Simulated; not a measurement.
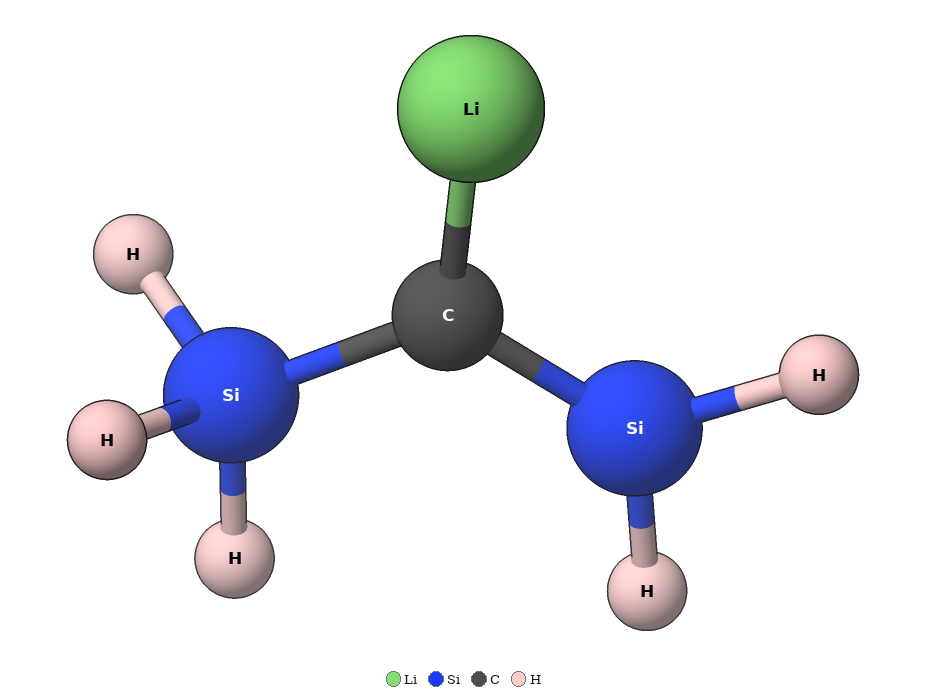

Rendered structure (ball-and-stick style). Every bond is drawn as one stick, whatever its order.

> Which formula does it have?

CH₅LiSi₂, 9 atoms: 1 carbon, 5 hydrogen, 1 lithium and 2 silicon.

> How many sets of symmetry-equivalent atoms are there?

8: 1 Li, 1 Si, 1 C, 1 Si, 1 H, 1 H, 1 H, 2 H.

> Which point group does it belong to?

Cs.

The parts below concern this one geometry. Atoms keep their numbers from picture to picture. The computed structure is the end point of a PBE0-D4/def2-TZVP optimisation. No frequency run is at hand to confirm it as a minimum.

**Dipole moment**

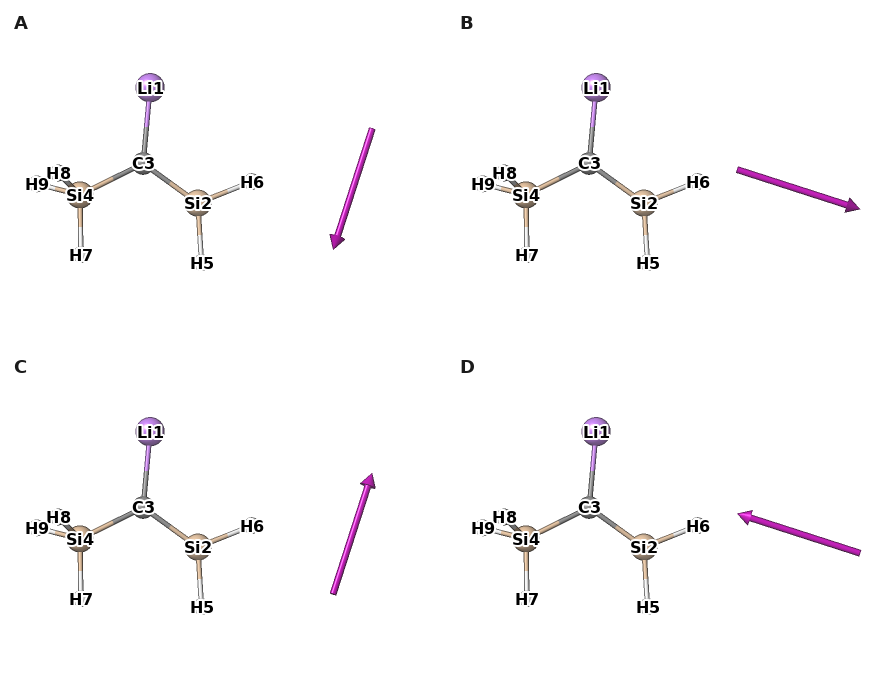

The same molecule four times, each with an arrow. No frequency run is at hand to confirm it as a minimum. Properties computed with RKS PBE0-D4/def2-TZVP.

> Which arrow points along the dipole moment, from the negative to the positive end?

C. The dipole moment is 6.75 D; it points from the side of H7 to the side of Li1 (the outermost atoms at the two ends).

**Charges**

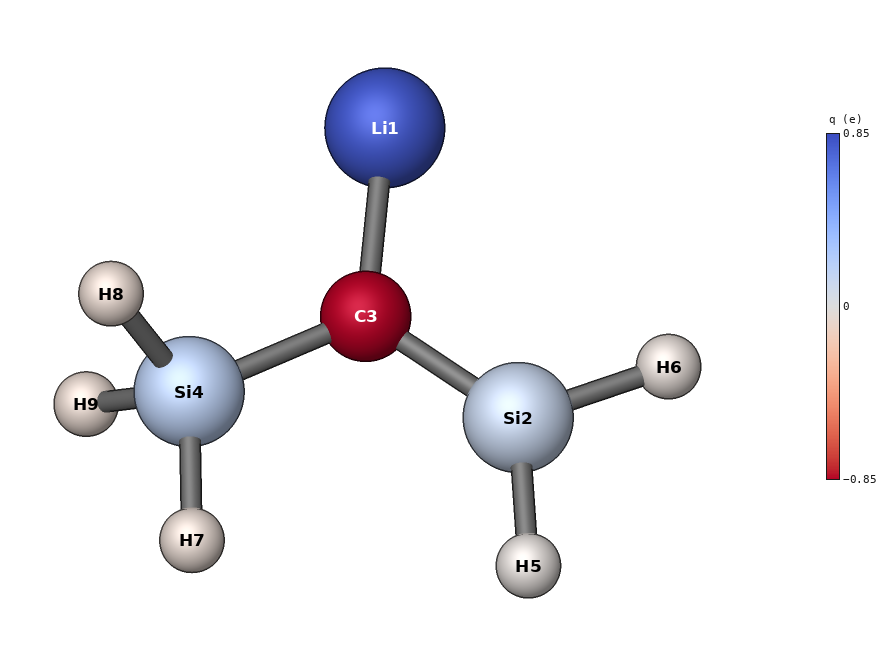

Atoms are coloured by their Mulliken charges. No frequency run is at hand to confirm it as a minimum. Method: RKS PBE0-D4/def2-TZVP.

> Which atom carries the highest charge (most positive or least negative)?

Li1 (0.80 e).

> And the lowest?

C3 (−0.84 e).

Give the Mulliken charges atom by atom.

```json
{"atom": "Li1", "value (e)": "0.80"}
{"atom": "Si2", "value (e)": "0.12"}
{"atom": "C3", "value (e)": "−0.84"}
{"atom": "Si4", "value (e)": "0.18"}
{"atom": "H5", "value (e)": "−0.02"}
{"atom": "H6", "value (e)": "−0.04"}
{"atom": "H7", "value (e)": "−0.06"}
{"atom": "H8", "value (e)": "−0.07"}
{"atom": "H9", "value (e)": "−0.07"}
```

**Electronic properties**

No frequency run is at hand to confirm it as a minimum. Properties computed with RKS PBE0-D4/def2-TZVPP.

Predict the main results.

- HOMO energy (Kohn–Sham orbital): −5.81 eV
- LUMO energy (Kohn–Sham orbital): −1.23 eV
- HOMO–LUMO gap: 4.58 eV
- dispersion correction: −18.2 kJ/mol

Mulliken values depend strongly on the basis set and can even reverse the polarity of a bond.

Wall time of the runs with 9 atoms in the input: PBE0-D4/def2-TZVPP, 4 s; PBE0-D4/def2-TZVP, 25 s. They ran on 2 threads of Arm Neoverse V1. Launch command: `dft run in.yaml --threads 2 --pin off --events-out ev --progress --plain --max-ram 4352MiB`. The times give a sense of scale, and aren't a controlled comparison. The hosts were shared, so the times are rough. The program was a development build.
